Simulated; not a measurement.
# Atoms in Na₃P

Na₃P, cubic, space group Pm3̄m (No. 221), with a = 5.462 Å. Cell and atoms were relaxed with PBEsol.

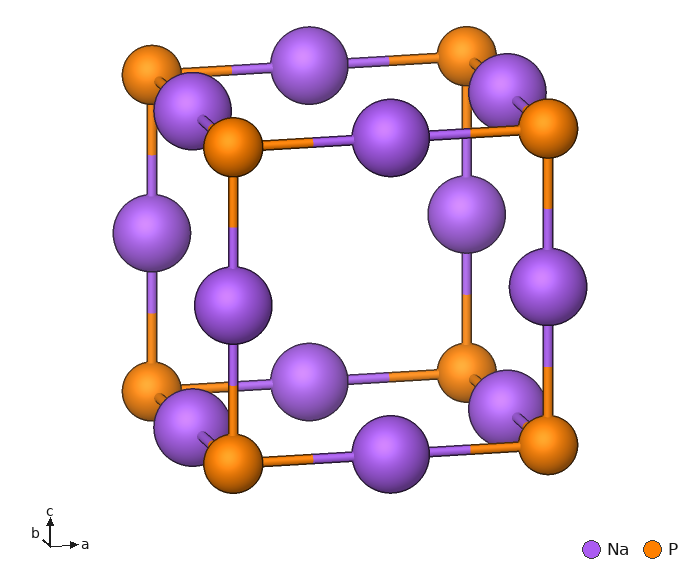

Around each Na lie two P, in a straight line, 2.73 Å away. Each P is bound to six Na. The bonds link all atoms into one three-dimensional net.

The conventional cell holds 1 formula unit in 162.9 Å³, which makes a density of 1.02 g/cm³. The structure was constructed for the calculation and doesn't come from an experiment.

Run time: 4.8 s on 4 threads of Arm Neoverse V2, shared host (cell relaxation, PBEsol, Na3P, 4 atoms, k-mesh 10×10×10, cutoff 420 eV).
